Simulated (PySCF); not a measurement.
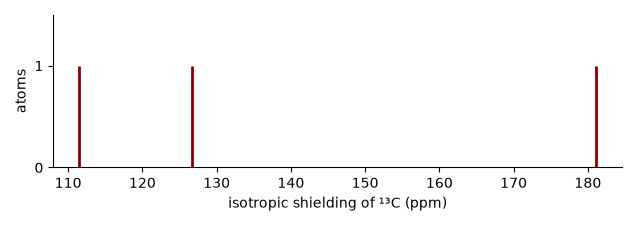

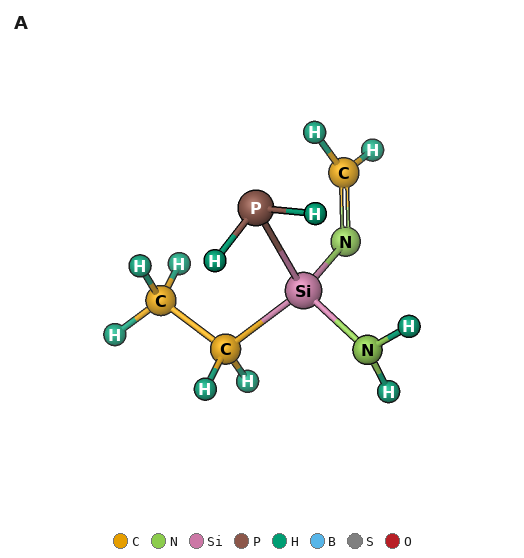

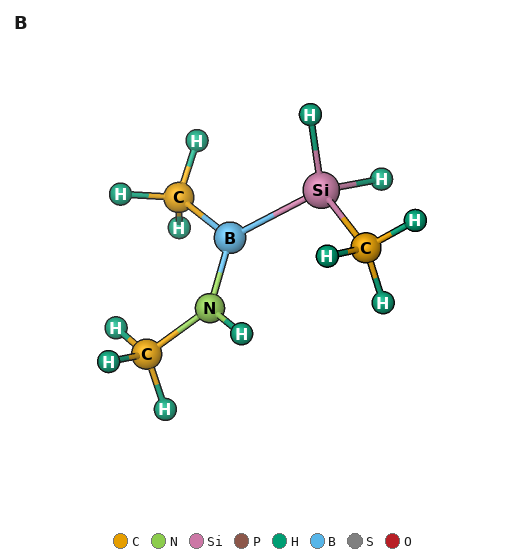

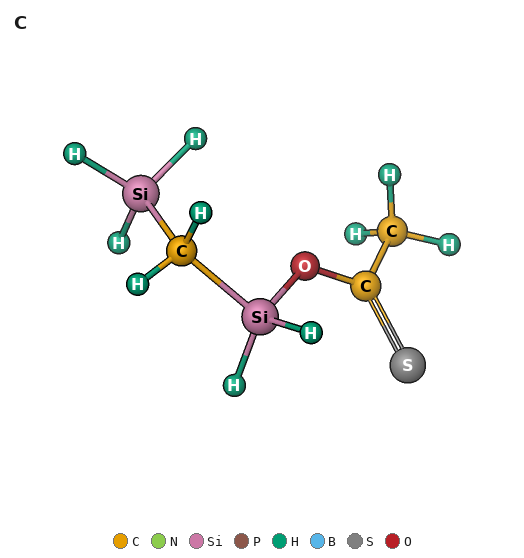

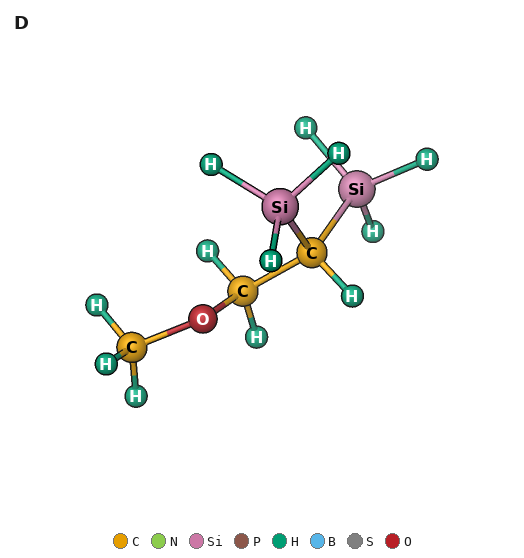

The sticks are computed shieldings of one of the molecules, for one fixed geometry (GFN2-xTB) with near-equal lines merged to their mean. Low shielding means a high chemical shift. Method: GIAO PBE0/pcSseg-1 NMR shielding, non-relativistic, gas phase (PySCF 2.14.0).

Question: Match the spectrum to a structure.

Answer: D, `COCC([SiH3])[SiH3]`. Its 3 C atoms give lines at 111.5, 126.7, 181.1 ppm.

The geometry is semi-empirical. Around B, P, Si such bond lengths and angles can be off by a tenth of an ångström or more and by several degrees, and values that hang on the shape move with them.

Time and hardware: 4 timed runs behind this (PBE0/pcSseg-1 NMR shielding; inputs of 17 to 18 atoms) took 27 to 34 s of wall time each, on one thread of Arm Neoverse V1. The hosts were shared with other jobs, which can slow a run.
